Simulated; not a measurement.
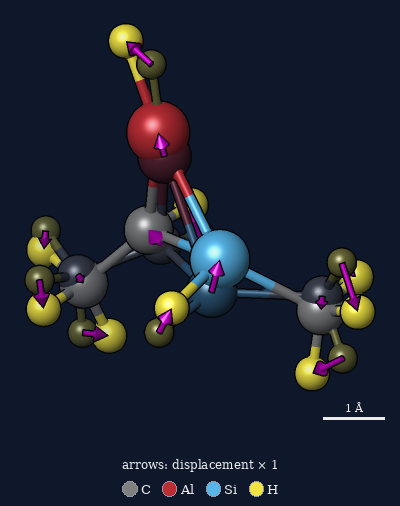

This is a relaxation of C3H9AlSi (coarse preliminary run). The starting structure is drawn faded, the final one solid; purple arrows show the displacements, at their true length. The two geometries are superimposed by the best rigid fit.

A ball-and-stick model, seen at a tilt.

The start comes from a force field.

Computed with RKS PBE-D4/def2-SVP.

The input:
```yaml
crystal:
  periodic: [false, false, false]
  atoms:
    - {symbol: C, position_ang: [-2.028900, 0.387000, 0.493000]}
    - {symbol: C, position_ang: [-0.694700, 0.621800, -0.122200]}
    - {symbol: Al, position_ang: [0.646800, 1.285200, 1.111500]}
    - {symbol: Si, position_ang: [0.499200, -0.851700, 0.074100]}
    - {symbol: C, position_ang: [1.778000, -1.059200, -1.214000]}
    - {symbol: H, position_ang: [-2.579700, 1.433600, 0.569400]}
    - {symbol: H, position_ang: [-2.002600, -0.035300, 1.491700]}
    - {symbol: H, position_ang: [-2.644600, -0.198500, -0.193400]}
    - {symbol: H, position_ang: [-0.680900, 1.086600, -1.096200]}
    - {symbol: H, position_ang: [1.387300, 2.379300, 2.073100]}
    - {symbol: H, position_ang: [0.231300, -1.853700, 1.168400]}
    - {symbol: H, position_ang: [1.682700, -2.020700, -1.692900]}
    - {symbol: H, position_ang: [2.715700, -0.982700, -0.710600]}
    - {symbol: H, position_ang: [1.677400, -0.220900, -1.923200]}
basis:
  gaussian: {orbitals: def2-SVP}
hamiltonian: {xc: pbe, dispersion: d4}
relax: {f_tol: 0.03, max_steps: 200}
```

Run as
```bash
dft run in.yaml --threads 4 --pin off --events-out ev --progress --plain --max-ram 10444MiB
```

> Atoms of which element are displaced furthest, and by how much?

Hydrogen: up to 0.86 Å, against 0.60 Å for silicon.

> Describe the change and its energy.

Over 14 accepted moves (15 points after the start) the energy falls by 101.5 kJ/mol. The largest force component goes from 2.9 to 0.0093 eV/Å. The line search rejected the trial step at point 13 of the run, counted from 0. The atom that moves furthest after the best rigid fit is H13 (0.86 Å). Largest moves by element: H 0.86 Å, Si 0.60 Å, Al 0.43 Å, C 0.41 Å. Near-neighbour distances that change, for instance: C1–H6 1.185 → 1.111 Å, Si4–C5 1.827 → 1.898 Å, C2–H9 1.079 → 1.130 Å, C5–H13 1.067 → 1.109 Å. Among the angles between lasting bonds that change: Al3–Si4–C5 111.5° → 138.8°, C1–C2–Al3 114.3° → 139.8°, Al3–C2–H9 114.7° → 93.3°. The run took 27 s on 4 threads of Arm Neoverse V1 (shared host).
